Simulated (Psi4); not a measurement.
**Excited-state calculation, with input and output: AlH$_{3}$**

The run: excited-state calculation of AlH$_{3}$. Method and program: TDDFT (B3LYP)/aug-cc-pVDZ, RKS (Psi4 1.11).

The geometry comes from this level: GFN2-xTB.

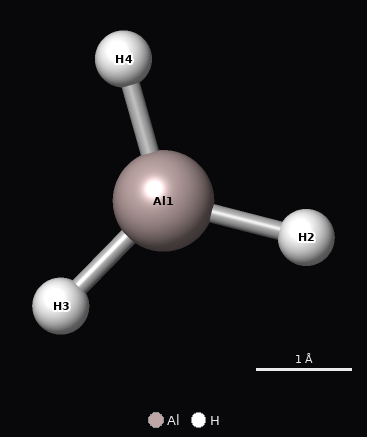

Fig. 1: The structure as given in the input (ball-and-stick view, seen at a tilt; atoms are numbered from 1 in the order of the input). Sticks mark near contacts. Bond lengths as drawn: Al–H 1.55 Å.

Input file (calc.dat)
```python
memory 1600 mb

molecule {
  0 1
  Al    -0.00001890    -0.00003779     0.00003779
  H      2.93408327    -0.05767444     0.02760890
  H     -1.41693555     2.56972517    -0.03613156
  H     -1.51712882    -2.51201294     0.00846597
  units bohr
  symmetry c1
}

set basis aug-cc-pVDZ
set reference rks
set puream true
set scf_type pk
set dft_radial_points 99
set dft_spherical_points 590
set save_jk true

from psi4.driver.procrouting.response.scf_response import tdscf_excitations
E, wfn = energy("b3lyp", return_wfn=True)
states = tdscf_excitations(wfn, states=2, tda=False)
```

Run on 1 thread of Intel Xeon @ 3.00GHz (Skylake/Cascade Lake), 16 GiB of memory available, shared host.

Launch command:
```bash
psi4 -i calc.dat -o calc.out -n 1
```

What the program printed
```
Psi4 1.11 release

   => Loading Basis Set <=

    Name: AUG-CC-PVDZ
    Role: ORBITAL
    Keyword: BASIS

         ---------------------------------------------------------
                                   SCF
                              RKS Reference
                        1 Threads,   1525 MiB Core
         ---------------------------------------------------------

  ==> Geometry <==

    Molecular point group: c1
    Full point group: C1

    Geometry (in Bohr), charge = 0, multiplicity = 1:

       Center              X                  Y                   Z               Mass
    ------------   -----------------  -----------------  -----------------  -----------------
         AL          -0.000002539295    -0.000005077246     0.000005712070    26.981538530000
         H            2.934099630705    -0.057641727246     0.027576822070     1.007825032230
         H           -1.416919189295     2.569757882754    -0.036163637930     1.007825032230
         H           -1.517112459295    -2.511980227246     0.008433892070     1.007825032230

  Running in c1 symmetry.

  Rotational constants: A =      4.62397  B =      4.62344  C =      2.31185 [cm^-1]
  Rotational constants: A = 138623.22937  B = 138607.32470  C =  69307.63834 [MHz]
  Nuclear repulsion =   13.879459649751499

  Charge       = 0
  Multiplicity = 1
  Electrons    = 16
  Nalpha       = 8
  Nbeta        = 8

  ==> Algorithm <==

  SCF Algorithm Type is PK.
  DIIS enabled.
  MOM disabled.
  Fractional occupation disabled.
  Guess Type is SAD.
  Energy threshold   = 1.00e-06
  Density threshold  = 1.00e-06
  Integral threshold = 1.00e-12

  ==> Primary Basis <==

  Basis Set: AUG-CC-PVDZ
    Blend: AUG-CC-PVDZ
    Number of shells: 26
    Number of basis functions: 54
    Number of Cartesian functions: 56
    Spherical Harmonics?: true
    Max angular momentum: 2

  ==> DFT Potential <==

   => LibXC <=

    Version 7.1.2

   => Composite Functional: B3LYP <=

    B3LYP Hyb-GGA Exchange-Correlation Functional

    Deriv               =              1
    GGA                 =           TRUE
    Meta                =          FALSE

    Exchange Hybrid     =           TRUE
    MP2 Hybrid          =          FALSE

   => Exchange Functionals <=

    0.0800   Slater exchange
    0.7200         Becke 88

   => Exact (HF) Exchange <=

    0.2000               HF

   => Correlation Functionals <=

    0.1900   Vosko, Wilk & Nusair (VWN5_RPA)
    0.8100   Lee, Yang & Parr

   => LibXC Density Thresholds  <==

    XC_HYB_GGA_XC_B3LYP:  1.00E-15

   => Molecular Quadrature <=

    Radial Scheme          =       TREUTLER
    Pruning Scheme         =           NONE
    Nuclear Scheme         =       TREUTLER

    Blocking Scheme        =         OCTREE
    BS radius alpha        =              1
    Pruning alpha          =              1
    Radial Points          =             99
    Spherical Points       =            590
    Total Points           =         227771
    Total Blocks           =           1689
    Max Points             =            256
    Max Functions          =             54
    Weights Tolerance      =       1.00E-15

  ==> Integral Setup <==

  Using in-core PK algorithm.
   Calculation information:
      Number of atoms:                   4
      Number of AO shells:              26
      Number of primitives:             74
      Number of atomic orbitals:        56
      Number of basis functions:        54

      Integral cutoff                 1.00e-12
      Number of threads:                 1

  Performing in-core PK
  Using 2206710 doubles for integral storage.
  We computed 61776 shell quartets total.
  Whereas there are 61776 unique shell quartets.

  ==> DiskJK: Disk-Based J/K Matrices <==

    J tasked:                  Yes
    K tasked:                  Yes
    wK tasked:                  No
    Memory [MiB]:              781
    Schwarz Cutoff:          1E-12

  Cached 100.0% of DFT collocation blocks in 0.354 [GiB].

  Minimum eigenvalue in the overlap matrix is 1.4332052109E-03.
  Reciprocal condition number of the overlap matrix is 2.2608091004E-04.
    Using symmetric orthogonalization.

  ==> Pre-Iterations <==

  SCF Guess: Superposition of Atomic Densities via on-the-fly atomic UHF (no occupation information).

   -------------------------
    Irrep   Nso     Nmo
   -------------------------
     A         54      54
   -------------------------
    Total      54      54
   -------------------------

  ==> Iterations <==

                        Total Energy        Delta E     RMS |[F,P]|

   @RKS iter SAD:  -243.77481774659637   -2.43775e+02   0.00000e+00
   @RKS iter   1:  -244.18589381610568   -4.11076e-01   3.38273e-03 ADIIS/DIIS
   @RKS iter   2:  -244.21582243242545   -2.99286e-02   9.14994e-04 ADIIS/DIIS
   @RKS iter   3:  -244.21830350976188   -2.48108e-03   5.32252e-05 DIIS
   @RKS iter   4:  -244.21831094568290   -7.43592e-06   8.54752e-06 DIIS
   @RKS iter   5:  -244.21831110279382   -1.57111e-07   5.31285e-07 DIIS
  Energy and wave function converged.

  ==> Post-Iterations <==

   Electrons on quadrature grid:
      Ntotal   =   15.9999865469 ; deviation = -1.345e-05

    Orbital Energies [Eh]
    ---------------------

    Doubly Occupied:

       1A    -56.055886     2A     -4.141634     3A     -2.699952
       4A     -2.691244     5A     -2.691244     6A     -0.428447
       7A     -0.309518     8A     -0.309511

    Virtual:

       9A     -0.073999    10A      0.007394    11A      0.015215
      12A      0.015221    13A      0.025228    14A      0.030050
      15A      0.049411    16A      0.049414    17A      0.076121
      18A      0.076130    19A      0.077745    20A      0.077745
      21A      0.096082    22A      0.168690    23A      0.223000
      24A      0.223005    25A      0.230018    26A      0.247236
      27A      0.247239    28A      0.251704    29A      0.290526
      30A      0.290527    31A      0.300328    32A      0.353943
      33A      0.353951    34A      0.375787    35A      0.418635
      36A      0.452712    37A      0.452718    38A      0.556552
      39A      0.556562    40A      0.700868    41A      0.704901
      42A      0.704911    43A      0.951303    44A      0.983848
      45A      0.983885    46A      1.583265    47A      1.632414
      48A      1.663127    49A      1.663135    50A      1.706401
      51A      1.706411    52A      1.761864    53A      1.935610
      54A      1.935621

    Final Occupation by Irrep:
              A
    DOCC [     8 ]
    NA   [     8 ]
    NB   [     8 ]

  @RKS Final Energy:  -244.21831110279382

   => Energetics <=

    Nuclear Repulsion Energy =             13.8794596497514995
    One-Electron Energy =                -366.1656035878165198
    Two-Electron Energy =                 124.0026571170357812
    DFT Exchange-Correlation Energy =     -15.9348242817645787
    Empirical Dispersion Energy =           0.0000000000000000
    VV10 Nonlocal Energy =                  0.0000000000000000
    Total Energy =                       -244.2183111027938480

Computation Completed

Properties will be evaluated at   0.000000,   0.000000,   0.000000 [a0]

Properties computed using the SCF density matrix

 Multipole Moments:

 ------------------------------------------------------------------------------------
     Multipole            Electronic (a.u.)      Nuclear  (a.u.)        Total (a.u.)
 ------------------------------------------------------------------------------------

 L = 1.  Multiply by 2.5417464519 to convert [e a0] to [Debye]
 Dipole X            :         -0.0000656            0.0000350           -0.0000307
 Dipole Y            :         -0.0001283            0.0000699           -0.0000583
 Dipole Z            :          0.0001326           -0.0000787            0.0000539
 Magnitude           :                                                    0.0000851

 ------------------------------------------------------------------------------------

	total time  =          5 seconds =       0.08 minutes

******************************************************************************************
**********                               WARNING                                **********
**********       The names of excited state variables changed between 1.5       **********
**********     and 1.6. For a quick solution, remove the symmetry specifier     **********
**********   from the variable name. For full details, see 'Notes on Psivars'   **********
**********                        in the documentation.                         **********
******************************************************************************************

         ---------------------------------------------------------
                         TDSCF excitation energies
         ---------------------------------------------------------

  ==> Options <==

     Residual threshold  : 1.0000e-04
     Initial guess       : denominators
     Reference           : RHF
     Solver type         : RPA (Hamiltonian)

  ==> Requested Excitations <==

      2 singlet states with A symmetry

  ==> Seeking the lowest 2 singlet states with A symmetry

                        Generalized Hamiltonian Solver

  ==> Options <==

    Max number of iterations        = 60
    Eigenvector tolerance           = 1.0000e-04
    Max number of expansion vectors = 400

  => Iterations <=
                              Max[D[value]]     Max[|R|]   # vectors
  HamiltonianSolver iter   1:   1.92882e-01  5.80418e-02      8
  HamiltonianSolver iter   2:   1.17803e-03  9.37000e-03     12
  HamiltonianSolver iter   3:   1.35875e-05  2.50477e-03     16
  HamiltonianSolver iter   4:   1.36454e-06  3.29638e-04     20
  HamiltonianSolver iter   5:   2.37316e-08  5.04742e-05     24      Converged

******************************************************************************************
**********                               WARNING                                **********
**********  Length-gauge rotatory strengths are **NOT** gauge-origin invariant  **********
******************************************************************************************

                                    Excitation Energy         Total Energy        Oscillator Strength             Rotatory Strength
     #   Sym: GS->ES (Trans)        au              eV              au          au (length)    au (velocity)    au (length)    au (velocity)
    ---- -------------------- --------------- --------------- --------------- --------------- --------------- --------------- ---------------
     1        A->A (1 A)       0.19168         5.21597        -244.02663       0.0000          0.0000         -0.0000          0.0000
     2        A->A (1 A)       0.19169         5.21613        -244.02662       0.0000          0.0000          0.0000         -0.0000

Contributing excitations and de-excitations
Only contributions with abs(coeff) > 1.00e-01 will be printed:

Excited State    1 (1 A):   0.19168 au   237.70 nm f = 0.0000
  Sums of squares: Xssq =  1.000635e+00; Yssq =  6.351279e-04; Xssq - Yssq =  1.000000e+00
      8a  ->   9a     0.998621 (99.724%)

Excited State    2 (1 A):   0.19169 au   237.69 nm f = 0.0000
  Sums of squares: Xssq =  1.000635e+00; Yssq =  6.351367e-04; Xssq - Yssq =  1.000000e+00
      7a  ->   9a    -0.998621 (99.724%)

******************************************************************************************
**********                               WARNING                                **********
**********       The names of excited state variables changed between 1.5       **********
**********     and 1.6. For a quick solution, remove the symmetry specifier     **********
**********   from the variable name. For full details, see 'Notes on Psivars'   **********
**********                        in the documentation.                         **********
******************************************************************************************

    Psi4 run time: 0:00:13.11
```

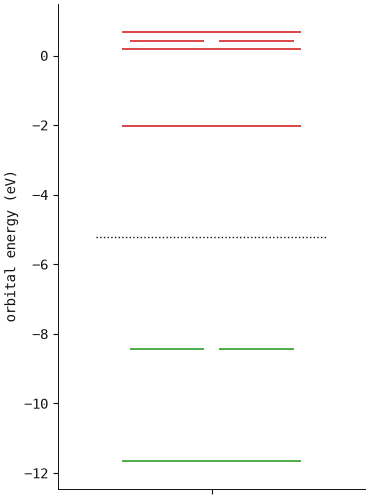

Fig. 2: Orbital energies near the frontier; the dotted line parts filled from empty levels, and levels within 0.02 eV of each other stand side by side. Highest filled −8.42 eV, lowest empty −2.01 eV, 6.41 eV apart.

Key numbers

- outcome: converged
- total energy: −244.218311 hartree
- basis functions: 54
- HOMO: −8.42 eV
- LUMO: −2.01 eV
- dipole moment: 0.00 D
- lowest excitation: 5.22 eV
- wall time: 15 s
- peak memory: 0.68 GiB
